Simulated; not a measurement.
## Sc on Ir(100): change of the work function

Aim: the work function of Ir(100) at several coverages of Sc (bridge site), and the dipole that each adsorbate carries.

Program: an electronic-structure code. Level of theory: plane-wave DFT, PBE, built-in PAW. Results are calculated unless marked as measured.

### Step 1. The starting structure

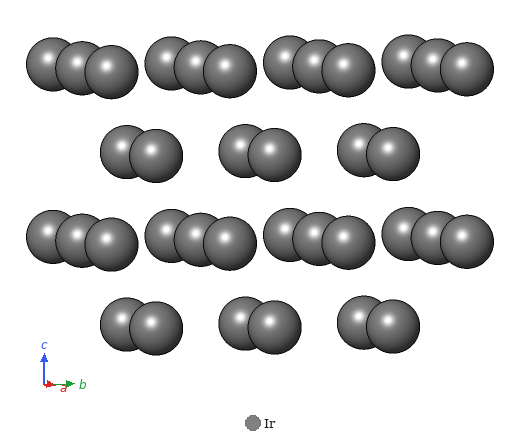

The starting structure, seen from the side, with the c axis up (iridium grey). 2×3×1 cells are drawn. Some periodic images of atoms are drawn too.

The cell holds 4 atoms: 4 Ir. Its edges and angles: a = 2.715 Å, b = 2.715 Å, c = 23.760 Å, α = 90.0°, β = 90.0°, γ = 90.0°. Vacuum lies along c.

### Step 2. The clean slab

The bare slab comes first, as the zero from which every change is counted. The two lowest layers are held at bulk places and the upper ones relax. The dipole correction removes the false field that a one-sided slab makes across the periodic vacuum, so each face gets a flat vacuum level of its own.

input.yaml

```yaml
crystal:
  lattice:
    - [2.7152900398, 0.0, 0.0]
    - [0.0, 2.7152900398, 0.0]
    - [0.0, 0.0, 23.76]
  atoms:
    - { symbol: Ir, position: [0.5, 0.5, 0.3787878788] }
    - { symbol: Ir, position: [0.0, 0.0, 0.4595959596] }
    - { symbol: Ir, position: [0.5, 0.5, 0.5404040404] }
    - { symbol: Ir, position: [0.0, 0.0, 0.6212121212] }
kpoints:
  mp_grid: { grid: [11, 11, 1] }
hamiltonian:
  xc: pbe
scf:
  occupations: { method: fermi_dirac, width: 0.1 }
  convergence: { dr2_threshold: 1.0e-08 }
efield:
  axis: 3
  dipole_correction: true
  ramp_position: 0.97
  ramp_width: 0.06
relax:
  f_tol: 0.02
  max_steps: 60
  constraints: [{ sites: [0, 1] }]
output:
  write_potential: true
  write_density: true
  volumetric_format: npy
```

Run with:

```
dft run input.yaml --threads 8 --pin off --max-ram 12288MiB --backend cpu --events-out ev --progress --plain --runs-dir out
```

Numbers of over 12 decimals in the logs are rounded to 6 here.

The log of the run:

```text
Engine: dft, x86_64-unknown-linux-gnu
Pseudopotentials: kind: paw
Pseudopotential: Ir, paw, valence charge 17, recommended cutoff 420 eV (normal), Ir.paw
Functional definition: PBE
  parameter kappa = 0.804
  parameter beta = 0.066725
  exchange = pbe_x(kappa = kappa, mu = beta*pi^2/3)
  correlation = pbe_c(beta = beta)
Crystal: 4 atoms, lattice volume = 175.178 Å³
Basis set: ecut = 420 eV, 3491 PW (Γ), exchange–correlation on 40×40×320 points (8 copies of the dense FFT grid, shifted against one another)
Bands: 41, of which v1, the nominal top of the filled ones, is band 34 counted from 1 (33 counted from 0)
Symmetry: 8 space group operations
k-points: 21 of 121
Non-local potential: Ir, projectors of the file, l = 0: 3, l = 1: 2, l = 2: 2, l = 3: 1
PAW form: soft (Blöchl's): semilocal exchange-correlation on the pseudo side does not see the compensation charge
PAW one-centre angular grid: Ir, 590 points (default); XC on 64 Gauss nodes
Initial density: superposition of atomic densities (neutral atoms: chi_scale 0, normalization atom), corrected by the library's trained network
Initial wavefunctions: pseudopotential atomic-orbital guess
Functional: x = pbe(κ = 0.804, μ = 0.219515), c = pbe(β = 0.066725)
SCF iter   1: F=—  HF=-47738.584378 eV  |F-HF|=—  |Δ(HF+E_count)|=         —  Δρ=7.02e-3  dr2=6.47e-1  ethr=1.77e-3  p=0.000 e·Å  D=1.63e-13 V/Å  ΔV_dip=-0.00 eV  dr2_dipole=9.02e-7  V_vac-E_F(+/−)=5.13/5.13 eV  ⟨swp⟩=8.0  Hψ=3854  notcnv=0
efield: sawtooth ramp at fractional position 0.9700 (set: `efield.ramp_position`, or a place that a band, a saddle search or an elastic batch's reference lends), width 0.0600; the density the first Hamiltonian is built on has a dipole p = 0.000 e·Å; the dipole correction subtracts the counter field D = 1.63e-13 V/Å, which shifts the + side's vacuum level by -0.00 eV against the − side's; the planar-averaged density in the ramp window peaks in size at 9.4e-7 e/Å³
preconditioner: auto → LDOS  [metal: Δε(μ)=0.019 eV  Ē_g=5.964 eV  σ=0.100 eV  W_gap=0.05  n_scr=28 (ndim 8)  ℏωp=16.8 eV  f_vac=0.604  D(μ)=5.51/eV (n_scr^D=38)  β→1.0]
SCF iter   2: F=—  HF=-47738.564760 eV  |F-HF|=—  |Δ(HF+E_count)|=   1.96e-2  Δρ=3.60e-3  dr2=3.62e-2  ethr=9.52e-4  p=-0.000 e·Å  D=-5.25e-5 V/Å  ΔV_dip=0.00 eV  dr2_dipole=8.05e-7  V_vac-E_F(+/−)=5.47/5.47 eV  ⟨swp⟩=2.4  Hψ=1196  notcnv=0  defer=1
SCF iter   3: F=—  HF=-47738.564214 eV  |F-HF|=—  |Δ(HF+E_count)|=   5.45e-4  Δρ=2.20e-3  dr2=2.18e-2  ethr=5.32e-5  p=-0.000 e·Å  D=-8.49e-6 V/Å  ΔV_dip=0.00 eV  dr2_dipole=7.95e-8  V_vac-E_F(+/−)=5.45/5.45 eV  ⟨swp⟩=3.1  Hψ=1782  notcnv=0  defer=1
SCF iter   4: F=—  HF=-47738.560130 eV  |F-HF|=—  |Δ(HF+E_count)|=   4.08e-3  Δρ=3.44e-4  dr2=3.36e-4  ethr=3.20e-5  p=-0.000 e·Å  D=-1.22e-5 V/Å  ΔV_dip=0.00 eV  dr2_dipole=3.89e-8  V_vac-E_F(+/−)=5.51/5.51 eV  ⟨swp⟩=2.0  Hψ=1265  notcnv=0  defer=1
SCF iter   5: F=—  HF=-47738.560143 eV  |F-HF|=—  |Δ(HF+E_count)|=   1.33e-5  Δρ=1.58e-4  dr2=1.77e-4  ethr=4.94e-7  p=-0.000 e·Å  D=-6.36e-6 V/Å  ΔV_dip=0.00 eV  dr2_dipole=6.25e-9  V_vac-E_F(+/−)=5.53/5.53 eV  ⟨swp⟩=3.0  Hψ=1658  notcnv=0  defer=1
SCF iter   6: F=—  HF=-47738.560125 eV  |F-HF|=—  |Δ(HF+E_count)|=   1.84e-5  Δρ=5.79e-5  dr2=8.80e-6  ethr=2.60e-7  p=-0.000 e·Å  D=-8.28e-7 V/Å  ΔV_dip=0.00 eV  dr2_dipole=2.80e-10  V_vac-E_F(+/−)=5.55/5.55 eV  ⟨swp⟩=2.0  Hψ=1260  notcnv=0  defer=1
SCF iter   7: F=—  HF=-47738.560160 eV  |F-HF|=—  |Δ(HF+E_count)|=   3.49e-5  Δρ=1.69e-5  dr2=6.59e-7  ethr=1.29e-8  p=-0.000 e·Å  D=-2.65e-7 V/Å  ΔV_dip=0.00 eV  dr2_dipole=1.77e-10  V_vac-E_F(+/−)=5.55/5.55 eV  ⟨swp⟩=2.8  Hψ=1533  notcnv=0  defer=1
SCF iter   8: F=—  HF=-47738.560161 eV  |F-HF|=—  |Δ(HF+E_count)|=   1.75e-6  Δρ=5.60e-6  dr2=7.30e-8  ethr=9.68e-10  p=-0.000 e·Å  D=-9.74e-8 V/Å  ΔV_dip=0.00 eV  dr2_dipole=1.19e-11  V_vac-E_F(+/−)=5.55/5.55 eV  ⟨swp⟩=2.4  Hψ=1435  notcnv=0  defer=1
SCF iter   9: F=-47738.560162 eV  HF=-47738.560161 eV  |F-HF|=1.85e-8  |Δ(HF+E_count)|=   9.74e-8  Δρ=1.56e-6  dr2=4.84e-9  ethr=1.47e-11  p=-0.000 e·Å  D=-5.40e-8 V/Å  ΔV_dip=0.00 eV  dr2_dipole=2.02e-12  V_vac-E_F(+/−)=5.55/5.55 eV  ⟨swp⟩=11.0  Hψ=6814  notcnv=0
SCF 1 converged in 9 iterations: F = -47738.560162 eV  dr2 = 4.84e-9
  greatest PAW one-centre occupation: 1.000 electrons in one spin orbital (limit 2), on the Ir atom at site 1 (counted from 0), in its partial waves of l = 0
relax step   1: F+E_penalty+E_count = -47738.56016151 eV  Δ(F+E_penalty+E_count) = +0.000e0 eV  max|allowed force component| = 8.575e-1 eV/Å  Δτ_max = 0.0000 Å  (9 SCF iters, accepted)
Initial density: handed on by an earlier stage of this run
Initial wavefunctions: those handed on with the density
iter 1 solved again at ethr=2.87e-4 eV; its pass at ethr=3.10e-3 eV (dr2=1.95e-1 eV) is discarded
SCF iter   1: F=—  HF=-47738.577545 eV  |F-HF|=—  |Δ(HF+E_count)|=         —  Δρ=5.24e-3  dr2=1.84e-1  ethr=2.87e-4  p=0.000 e·Å  D=1.59e-8 V/Å  ΔV_dip=-0.00 eV  dr2_dipole=5.01e-2  V_vac-E_F(+/−)=5.53/5.53 eV  ⟨swp⟩=2.0  Hψ=3250  notcnv=0  defer=1
efield: sawtooth ramp at fractional position 0.9700 (set: `efield.ramp_position`, or a place that a band, a saddle search or an elastic batch's reference lends), width 0.0600; the density the first Hamiltonian is built on has a dipole p = 0.000 e·Å; the dipole correction subtracts the counter field D = 1.59e-8 V/Å, which shifts the + side's vacuum level by -0.00 eV against the − side's; the planar-averaged density in the ramp window peaks in size at 5.0e-6 e/Å³
preconditioner: auto → LDOS  [metal: Δε(μ)=0.011 eV  Ē_g=6.069 eV  σ=0.100 eV  W_gap=0.03  n_scr=28 (ndim 8)  ℏωp=16.8 eV  f_vac=0.605  D(μ)=5.74/eV (n_scr^D=38)  β→1.0]
SCF iter   2: F=—  HF=-47738.577173 eV  |F-HF|=—  |Δ(HF+E_count)|=   3.72e-4  Δρ=2.77e-3  dr2=3.07e-2  ethr=2.71e-4  p=0.002 e·Å  D=2.18e-3 V/Å  ΔV_dip=-0.05 eV  dr2_dipole=1.14e-4  V_vac-E_F(+/−)=5.53/5.58 eV  ⟨swp⟩=2.0  Hψ=1377  notcnv=0  defer=1
SCF iter   3: F=—  HF=-47738.569096 eV  |F-HF|=—  |Δ(HF+E_count)|=   8.08e-3  Δρ=5.76e-4  dr2=1.57e-3  ethr=4.51e-5  p=0.001 e·Å  D=8.77e-4 V/Å  ΔV_dip=-0.02 eV  dr2_dipole=2.30e-4  V_vac-E_F(+/−)=5.56/5.58 eV  ⟨swp⟩=2.4  Hψ=1384  notcnv=0  defer=1
SCF iter   4: F=—  HF=-47738.568849 eV  |F-HF|=—  |Δ(HF+E_count)|=   2.47e-4  Δρ=1.79e-4  dr2=1.32e-4  ethr=2.31e-6  p=0.001 e·Å  D=8.01e-4 V/Å  ΔV_dip=-0.02 eV  dr2_dipole=1.18e-5  V_vac-E_F(+/−)=5.56/5.58 eV  ⟨swp⟩=2.9  Hψ=1579  notcnv=0  defer=1
[...]
SCF iter   2: F=—  HF=-47738.586941 eV  |F-HF|=—  |Δ(HF+E_count)|=   1.01e-3  Δρ=1.24e-3  dr2=7.43e-3  ethr=9.36e-5  p=-0.000 e·Å  D=-9.14e-5 V/Å  ΔV_dip=0.00 eV  dr2_dipole=4.11e-4  V_vac-E_F(+/−)=5.58/5.58 eV  ⟨swp⟩=2.0  Hψ=1370  notcnv=0  defer=1
SCF iter   3: F=—  HF=-47738.585295 eV  |F-HF|=—  |Δ(HF+E_count)|=   1.65e-3  Δρ=2.94e-4  dr2=4.73e-4  ethr=1.09e-5  p=0.000 e·Å  D=3.75e-4 V/Å  ΔV_dip=-0.01 eV  dr2_dipole=1.06e-4  V_vac-E_F(+/−)=5.57/5.58 eV  ⟨swp⟩=2.8  Hψ=1483  notcnv=0  defer=1
SCF iter   4: F=—  HF=-47738.585257 eV  |F-HF|=—  |Δ(HF+E_count)|=   3.74e-5  Δρ=8.64e-5  dr2=2.12e-5  ethr=6.96e-7  p=0.000 e·Å  D=3.21e-4 V/Å  ΔV_dip=-0.01 eV  dr2_dipole=2.28e-6  V_vac-E_F(+/−)=5.57/5.58 eV  ⟨swp⟩=2.4  Hψ=1401  notcnv=0  defer=1
SCF iter   5: F=—  HF=-47738.585278 eV  |F-HF|=—  |Δ(HF+E_count)|=   2.08e-5  Δρ=3.51e-5  dr2=1.43e-6  ethr=3.12e-8  p=0.000 e·Å  D=3.84e-4 V/Å  ΔV_dip=-0.01 eV  dr2_dipole=1.80e-9  V_vac-E_F(+/−)=5.57/5.58 eV  ⟨swp⟩=2.3  Hψ=1298  notcnv=0  defer=1
SCF iter   6: F=—  HF=-47738.585293 eV  |F-HF|=—  |Δ(HF+E_count)|=   1.46e-5  Δρ=9.20e-6  dr2=2.52e-7  ethr=2.11e-9  p=0.000 e·Å  D=4.40e-4 V/Å  ΔV_dip=-0.01 eV  dr2_dipole=2.67e-9  V_vac-E_F(+/−)=5.56/5.58 eV  ⟨swp⟩=2.2  Hψ=1520  notcnv=0  defer=1
SCF iter   7: F=—  HF=-47738.585293 eV  |F-HF|=—  |Δ(HF+E_count)|=   4.82e-7  Δρ=3.72e-6  dr2=4.57e-8  ethr=3.71e-10  p=0.000 e·Å  D=4.57e-4 V/Å  ΔV_dip=-0.01 eV  dr2_dipole=1.24e-11  V_vac-E_F(+/−)=5.56/5.57 eV  ⟨swp⟩=2.6  Hψ=1464  notcnv=0  defer=1
SCF iter   8: F=-47738.585293 eV  HF=-47738.585293 eV  |F-HF|=1.40e-8  |Δ(HF+E_count)|=   5.82e-8  Δρ=1.26e-6  dr2=5.36e-9  ethr=1.47e-11  p=0.000 e·Å  D=4.76e-4 V/Å  ΔV_dip=-0.01 eV  dr2_dipole=2.64e-10  V_vac-E_F(+/−)=5.56/5.57 eV  ⟨swp⟩=11.1  Hψ=6630  notcnv=0
SCF 3 converged in 8 iterations: F = -47738.585293 eV  dr2 = 5.36e-9
relax step   3: F+E_penalty+E_count = -47738.58529312 eV  Δ(F+E_penalty+E_count) = -1.642e-2 eV  max|allowed force component| = 3.401e-2 eV/Å  Δτ_max = 0.0287 Å  (8 SCF iters, accepted)
[...]
relax step   4: F+E_penalty+E_count = -47738.58520070 eV  Δ(F+E_penalty+E_count) = +9.242e-5 eV  max|allowed force component| = 2.848e-2 eV/Å  Δτ_max = 0.0091 Å  (7 SCF iters, rejected (line search))
SCF iter   1: F=—  HF=-47738.585383 eV  |F-HF|=—  |Δ(HF+E_count)|=         —  Δρ=3.78e-4  dr2=1.21e-3  ethr=1.42e-5  p=0.000 e·Å  D=5.01e-4 V/Å  ΔV_dip=-0.01 eV  dr2_dipole=3.97e-4  V_vac-E_F(+/−)=5.56/5.57 eV  ⟨swp⟩=2.1  Hψ=1721  notcnv=0  defer=1
efield: sawtooth ramp at fractional position 0.9700 (set: `efield.ramp_position`, or a place that a band, a saddle search or an elastic batch's reference lends), width 0.0600; the density the first Hamiltonian is built on has a dipole p = 0.000 e·Å; the dipole correction subtracts the counter field D = 5.01e-4 V/Å, which shifts the + side's vacuum level by -0.01 eV against the − side's; the planar-averaged density in the ramp window peaks in size at 4.2e-6 e/Å³
preconditioner: auto → LDOS  [metal: Δε(μ)=0.027 eV  Ē_g=6.023 eV  σ=0.100 eV  W_gap=0.07  n_scr=28 (ndim 8)  ℏωp=16.8 eV  f_vac=0.604  D(μ)=5.74/eV (n_scr^D=38)  β→1.0]
SCF iter   2: F=—  HF=-47738.585324 eV  |F-HF|=—  |Δ(HF+E_count)|=   5.83e-5  Δρ=1.09e-4  dr2=1.02e-4  ethr=1.77e-6  p=0.000 e·Å  D=4.51e-4 V/Å  ΔV_dip=-0.01 eV  dr2_dipole=2.77e-5  V_vac-E_F(+/−)=5.56/5.57 eV  ⟨swp⟩=2.0  Hψ=1367  notcnv=0  defer=1
SCF iter   3: F=—  HF=-47738.585324 eV  |F-HF|=—  |Δ(HF+E_count)|=   5.81e-7  Δρ=8.07e-5  dr2=2.26e-5  ethr=1.50e-7  p=0.000 e·Å  D=4.68e-4 V/Å  ΔV_dip=-0.01 eV  dr2_dipole=4.24e-8  V_vac-E_F(+/−)=5.56/5.57 eV  ⟨swp⟩=3.0  Hψ=1693  notcnv=0  defer=1
SCF iter   4: F=—  HF=-47738.585338 eV  |F-HF|=—  |Δ(HF+E_count)|=   1.46e-5  Δρ=1.43e-5  dr2=7.70e-7  ethr=3.33e-8  p=0.000 e·Å  D=4.52e-4 V/Å  ΔV_dip=-0.01 eV  dr2_dipole=1.38e-8  V_vac-E_F(+/−)=5.56/5.57 eV  ⟨swp⟩=2.4  Hψ=1450  notcnv=0  defer=1
SCF iter   5: F=—  HF=-47738.585351 eV  |F-HF|=—  |Δ(HF+E_count)|=   1.26e-5  Δρ=4.45e-6  dr2=3.68e-8  ethr=1.13e-9  p=0.000 e·Å  D=4.70e-4 V/Å  ΔV_dip=-0.01 eV  dr2_dipole=1.34e-9  V_vac-E_F(+/−)=5.56/5.57 eV  ⟨swp⟩=2.5  Hψ=1580  notcnv=0  defer=1
SCF iter   6: F=-47738.585351 eV  HF=-47738.585351 eV  |F-HF|=3.20e-8  |Δ(HF+E_count)|=   1.94e-7  Δρ=1.42e-6  dr2=7.67e-9  ethr=1.47e-11  p=0.000 e·Å  D=4.75e-4 V/Å  ΔV_dip=-0.01 eV  dr2_dipole=3.61e-10  V_vac-E_F(+/−)=5.56/5.57 eV  ⟨swp⟩=10.9  Hψ=6609  notcnv=0
SCF 5 converged in 6 iterations: F = -47738.585351 eV  dr2 = 7.67e-9
relax step   5: F+E_penalty+E_count = -47738.58535135 eV  Δ(F+E_penalty+E_count) = -5.823e-5 eV  max|allowed force component| = 3.087e-4 eV/Å  Δτ_max = 0.0035 Å  (6 SCF iters, accepted)
NSCF: frozen V_eff on 21 k-points
the band table was solved once a step of the walk had ended and its energy, with any forces and stress, was formed, with the checks that follow a solve (4277 applications of the Hamiltonian). They found nothing against the state; the energy, forces and stress were not computed again (output.eigenvalues in the input reference)
WARN: The output density's exchange-correlation potential varies sharply where the density is thin. Do not read a vacuum level from v_tot or v_xc, or from such a field of the output density. On a cell that repeats whose density bears no net charge and no dipole along the vacuum's axis use v_es (v_loc + v_h of the components); under efield.dipole_correction with no amplitude use v_es + v_field, which holds any externa [...]
SCF converged after 6 iterations
Free energy (F): -47738.585351 eV
Harris-Foulkes:  -47738.585351 eV  (|F-HF|=3.20e-8)
Internal energy: -47738.399720 eV  (E = F + TS)
E sigma→0 (E₀):  -47738.492536 eV
Entropy (-TS):   -0.185631 eV (-46.408 meV/atom)
Fermi energy:    4.533024 eV
Dipole field:    D = 0.000448 V/Å  (p = 0.000433 e·Å, saw-weighted, corrected)
Work function:   Φ+ = 5.5623 eV   Φ− = 5.5729 eV
Levels:          The Fermi level and band energies are counted from a zero that moves with the ramp; work functions are not
--- Per-component energies (eV) ---
  E_band       = -1742.847627
  E_kinetic    = 2485.639138
  E_local      = -108957.000604  (includes V_loc(G=0)·N_el)
  E_nonlocal   = 292.594751
  E_hartree    = 53278.981432
  E_xc         = -1067.334511
  E_vxc        = -1194.110120  (∫ρ·V_xc dr)
  E_paw        = -36893.863223  (= ΣΔE_a)
  E_vpaw       = -927.939208  (= ΣTr[D̂ρ^β])
  E_aug_tail   = 0.000225  (compensation charges beyond the density's cutoff)
  E_efield     = 0.000000  (sawtooth field / dipole correction)
  E_vefield    = -0.000236  (∫n·V_field dr)
  E_ewald      = 43122.583071
  E_smearing   = -0.185631  (= −TS)
  E_closure    = 0.000000  (closes the sum)
  Σ components = -47738.585351   (vs F -47738.585351, Δ=0.00e0)
--- Forces (eV/Å), atoms counted from 1 ---
  atom   1  Ir     0.00000000     0.00000000     0.62766899
  atom   2  Ir    -0.00000000     0.00000000    -0.62706367
  atom   3  Ir    -0.00000000     0.00000000    -0.00030866
  atom   4  Ir    -0.00000000     0.00000000    -0.00027229
  max |Σ_I F_I| component: 2.44e-5 eV/Å
--- Band table (eV; the first three rows and the last of 21) ---
  k-point 0: bands = [... 30 lower, 3.1853, 3.6896, 4.3762, 4.4577, 4.4577, 4.6555, 5.3321, 5.5797, ... 3 higher]
  k-point 1: bands = [... 30 lower, 3.2180, 3.5807, 3.6199, 3.8227, 4.5951, 4.8457, 5.0581, 5.4072, ... 3 higher]
  k-point 2: bands = [... 30 lower, 3.1187, 3.3343, 3.3944, 3.4710, 4.3844, 4.6736, 4.7374, 5.3763, ... 3 higher]
  k-point 20: bands = [... 30 lower, 4.9491, 5.0186, 5.5535, 5.8362, 6.3439, 6.5302, 7.4516, 8.8027, ... 3 higher]
--- Relaxed structure (5 steps of the walk, 4 accepted, 0 SCFs on fresh bases) ---
  F+E_penalty+E_count = -47738.58535135 eV   max|allowed force component| = 3.087e-4 eV/Å
  atoms:
    - { symbol: Ir, position: [0.5, 0.5, 0.3787878788] }
    - { symbol: Ir, position: [0.0, 0.0, 0.4595959596] }
    - { symbol: Ir, position: [0.5, 0.5, 0.542406] }
    - { symbol: Ir, position: [0, 0.0, 0.620517] }
```

Elapsed: 6.2 s, on 8 threads of Intel Xeon 6975P-C (Granite Rapids), shared host; peak memory 0.71 GiB.

The steps of the relaxation:

| step | energy less that of the first step (eV) | largest force component (eV/Å) |
| --- | --- | --- |
| 1 | 0.0000 | 0.8575 |
| 2 | -0.0087 | 0.6937 |
| 3 | -0.0251 | 0.0340 |
| 4 | -0.0250 | 0.0285 |
| 5 | -0.0252 | 0.0003 |

Relaxation step 4 was tried and not accepted.

The run keeps the 8 symmetry operations that it works with, so distortions that break them were not tested.

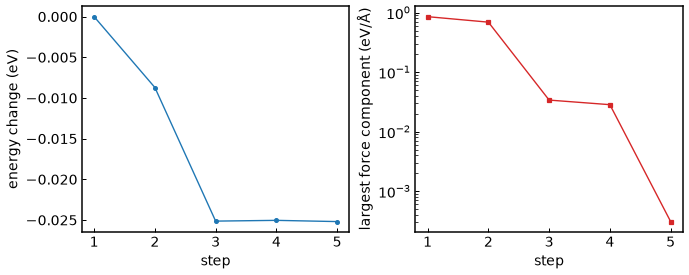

Energy and largest force along the relaxation.

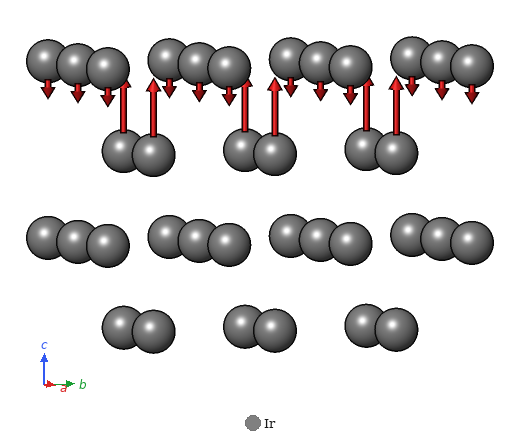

Displacements in the relaxation, exaggerated; the longest in the cell stands for 0.05 Å. 2×3×1 cells are drawn. Some periodic images of atoms are drawn too.

The atoms that moved most (Å):

| atom | dx | dy | dz | length |
| --- | --- | --- | --- | --- |
| Ir3 | 0.000 | 0.000 | 0.048 | 0.048 |
| Ir4 | 0.000 | 0.000 | -0.017 | 0.017 |

The relaxed structure:

```xyz
4
Lattice="2.7153 0.0000 0.0000 0.0000 2.7153 0.0000 0.0000 0.0000 23.7600" Properties=species:S:1:pos:R:3
Ir    1.3576    1.3576    9.0000
Ir    0.0000    0.0000   10.9200
Ir    1.3576    1.3576   12.8876
Ir    0.0000    0.0000   14.7435
```

Numbers from this step:

| Quantity | Value |
| --- | --- |
| energy at zero smearing | -47738.4925 eV |
| work function, upper face | 5.562 eV |
| dipole along the normal | 4.33e-4 e·Å |

Running mean over 1.92 Å of the planar mean; the ramp of the sawtooth is left out. The electron's electrostatic potential energy less the Fermi level by z:

| z (Å) | electron's electrostatic potential energy less the Fermi level (eV) |
| --- | --- |
| 4 | 5.57 |
| 6 | 5.52 |
| 8 | -3.50 |
| 10 | -13.2 |
| 12 | -13.0 |
| 14 | -13.9 |
| 16 | -0.288 |
| 18 | 5.53 |
| 20 | 5.56 |

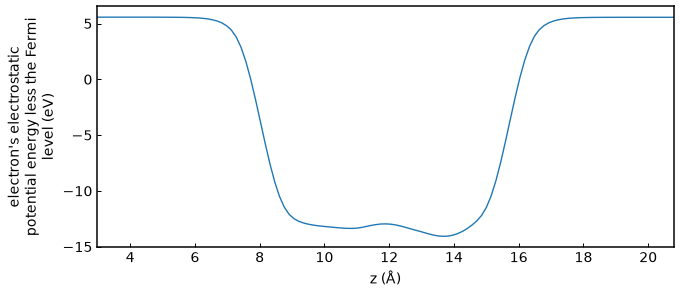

Electron's electrostatic potential energy less the Fermi level, plotted against z.

The relaxation took 5 steps and lowered the energy by 0.025 eV; the largest force on the free atoms ends at 3.1e-4 eV/Å.

The work function of the upper face is 5.56 eV.

(Continued in part 2 of 5.)

[Logs are printed without paths, hosts, clocks, repeated set-up lines and the standing remarks that a program may print on its own settings, such as how far it seeks lower states.]

[Hosts, paths, dates, database ids (printed as entryN), source tags and the programs' standing remarks are cut or masked in the printed files.]

[Maps of the electrostatic potential energy from the program leave out the sawtooth potential of an applied field or a dipole correction, so their vacuum need not be flat; planar profiles and work functions include it.]
